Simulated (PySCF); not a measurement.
## What a change does: single-point calculation on B$_{2}$SiH$_{4}$

System: B$_{2}$SiH$_{4}$.
Method of run 1: RKS PBE-D4/def2-TZVPP, density fitting (PySCF 2.14.0).

The geometry comes from this level: PBE0-D4/def2-TZVP. Text and figures count atoms from 1; the logs count them from 0 in places.

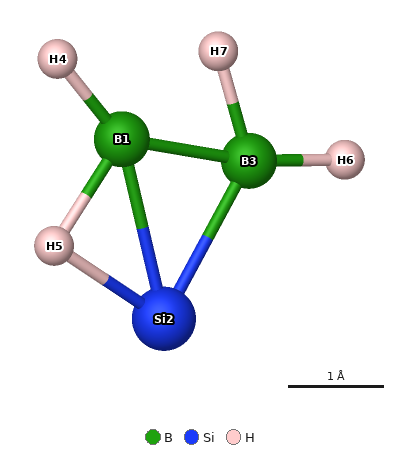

Figure 1. The input geometry (ball-and-stick view, seen at a tilt; atoms are numbered from 1 in the order of the input).

### Input file, run 1
```python
import json, numpy as np
from pyscf import gto, scf, dft, mp, cc
EV, BOHR = 27.211386245988, 0.529177210903
mol = gto.M(atom="""
B -0.570094 -0.845456 -0.378861
Si -0.170007 1.088799 -0.632872
B 0.780427 -0.318231 0.279919
H -1.235862 -1.821062 -0.522516
H -1.322220 0.079712 -1.052679
H 1.804558 -0.098073 0.824705
H 0.482468 -1.510236 0.406239
""", basis="def2-tzvpp", charge=0, spin=0, max_memory=4335, verbose=0)
def mean_field(mol, dm=None):
    mf = dft.RKS(mol, xc="pbe").density_fit()
    mf.conv_tol = 1e-9; mf.grids.level = 4
    mf.kernel(dm0=dm)
    if not mf.converged: mf = mf.newton().run(mf.mo_coeff, mf.mo_occ)
    assert mf.converged
    return mf
def d4(mol):
    from pyscf.dispersion.dftd4 import DFTD4Dispersion
    real = gto.M(atom=[(mol.atom_pure_symbol(i), mol.atom_coord(i)) for i in range(7)], unit='B', charge=mol.charge, spin=None, basis='def2-svp', verbose=0)
    r = DFTD4Dispersion(real, xc="pbe", atm=True).get_dispersion(grad=True); return r["energy"], r["gradient"]
def energy_and_gradient(mol, dm=None):
    mf = mean_field(mol, dm); e, g = d4(mol)
    return mf, (mf.e_tot + e) * EV, (mf.nuc_grad_method().kernel()[:7] + g) * EV / BOHR
out = {}
mf = mean_field(mol); e = d4(mol)[0]
out.update(energy=(mf.e_tot + e) * EV, converged=True, dispersion=e * EV)
out['s2'] = mf.spin_square()[0]; out['nelec'] = mol.nelec
print(f"Total energy {out['energy']:.6f} eV, <S^2> {out['s2']:.4f}")
json.dump(out, open("out.json", "w"), default=float)
```

Command:
```bash
OMP_NUM_THREADS=2 python run.py
```

Hardware: 2 threads of Arm Neoverse V1, 23 GiB of memory available, shared host.

### Output (run 1)
```
Total energy -9287.519873 eV, <S^2> 0.0000
```

The input of run 2 differs as follows (lines with − go, lines with + come):
```diff
-    mf = dft.RKS(mol, xc="pbe").density_fit()
+    mf = dft.RKS(mol, xc="b3lypg").density_fit()
-    r = DFTD4Dispersion(real, xc="pbe", atm=True).get_dispersion(grad=True); return r["energy"], r["gradient"]
+    r = DFTD4Dispersion(real, xc="b3lyp", atm=True).get_dispersion(grad=True); return r["energy"], r["gradient"]
```

Predict how the results change.

The total energies belong to different models, so their difference says nothing on which is more stable or more accurate. The functional changes from PBE to b3lypg.

### Output (run 2)
```
Total energy -9294.731834 eV, <S^2> 0.0000
```

### The two runs side by side

```tsv
quantity	run 1	run 2
outcome	converged	converged
total energy (hartree)	−341.310060	−341.575095
basis functions	160	160
wall time (shared host)	12 s	11 s
```
